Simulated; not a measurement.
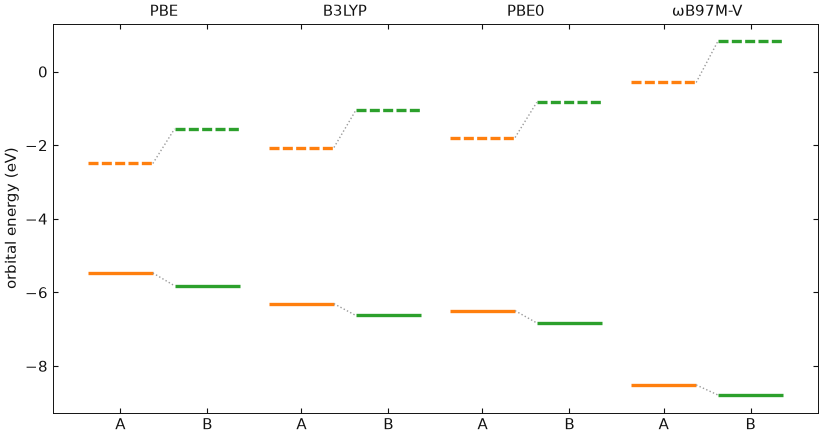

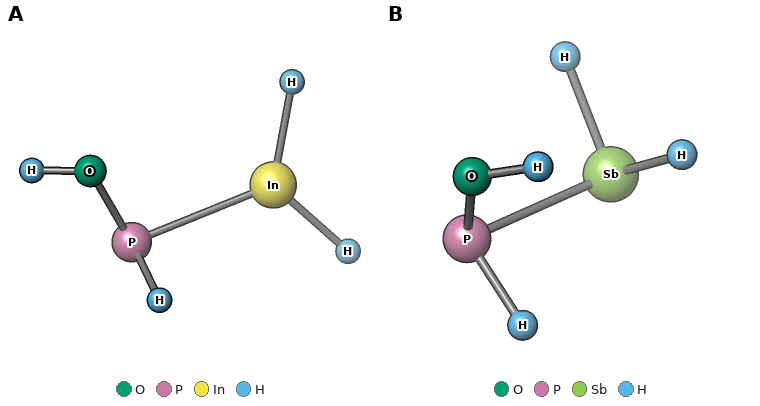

One change: A, InPH₄O (SMILES O[PH][InH2], trivalent P–OH tautomer), becomes B, SbPH₄O (SMILES O[PH][SbH2], trivalent P–OH tautomer). InH₂ on P is replaced by SbH₂. HOMO (solid) and LUMO (dashed) computed in def2-TZVPP at PBE0-D4/def2-TZVP geometries, both minima by their frequencies, gas phase. Empty levels above zero depend strongly on the basis.

Question: What does the change do to HOMO and LUMO?

Answer: PBE: the HOMO falls by 0.35 eV, the LUMO rises by 0.94 eV, and the separation goes from 2.98 to 4.27 eV. B3LYP: the HOMO falls by 0.32 eV, the LUMO rises by 1.01 eV, and the separation goes from 4.25 to 5.57 eV. PBE0: the HOMO falls by 0.33 eV, the LUMO rises by 0.96 eV, and the separation goes from 4.71 to 6.00 eV. ωB97M-V: the HOMO falls by 0.27 eV, the LUMO rises by 1.12 eV, and the separation goes from 8.22 to 9.62 eV.

Question: Do the functionals agree on the effect?

Answer: They agree on the direction for both levels; the HOMO shift lies between −0.35 and −0.27 eV and the LUMO shift between 0.94 and 1.12 eV, while the separations themselves differ by up to 5.4 eV between functionals.

Caveats: core potentials past krypton; spin-orbit coupling is left out, and with In and Sb it can shift these values.
